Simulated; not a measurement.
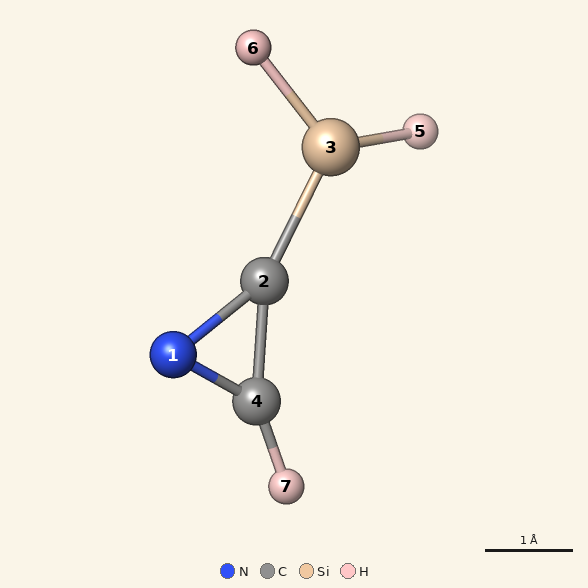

Orthographic view. Distant atoms are faded towards the background colour. The geometry was computed by an optimisation with PBE0-D4/def2-TZVP. No frequency run is at hand to confirm it as a minimum.

Give the geometry as a Z-matrix, atoms in numerical order, with these reference atoms: 2 to 1; 3 to 2, 1; 4 to 1, 2, 3; 5 to 3, 2, 4; 6 to 3, 5, 2; 7 to 4, 1, 2.

```
N  
C    1   1.466
Si   2   1.727   1   145.8
C    1   1.266   2    60.7   3  -160.5
H    3   1.478   2   113.7   4    48.7
H    3   1.478   5   116.6   2  -138.4
H    4   1.082   1   139.4   2  -179.7
```

Run time: the PBE0-D4/def2-TZVP run behind this (7 atoms in its input) took 27 s of wall time on 2 threads of Arm Neoverse V2. The host was shared, and the program was a development build.
